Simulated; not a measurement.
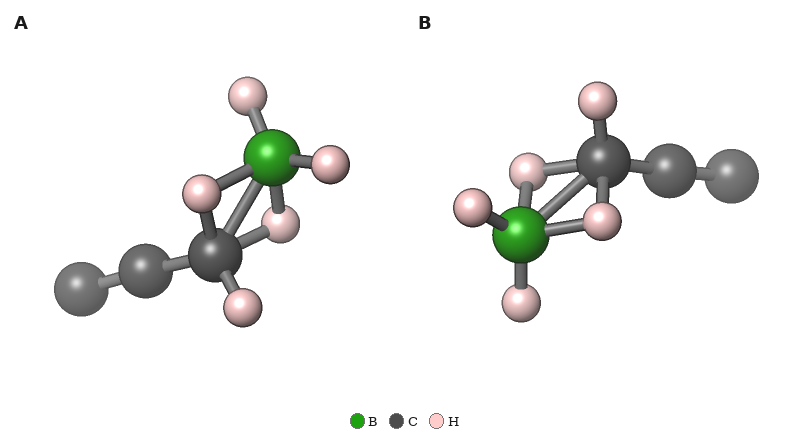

Depth is shown by fading: the farther an atom, the more it takes the colour of the background. Computed geometry: PBE0-D4/def2-TZVP optimisation. No frequency run is at hand to confirm it as a minimum.

### Can A be turned into B by a rotation alone?

Yes. They are the same structure, C3H5B, seen from two directions. With point group Cs it is achiral, so its mirror image would be the same too.

Cost: the PBE0-D4/def2-TZVP run behind this (9 atoms in its input) took 22 s (wall time) on 2 threads of Arm Neoverse V1. The host was shared, and the program was a development build.
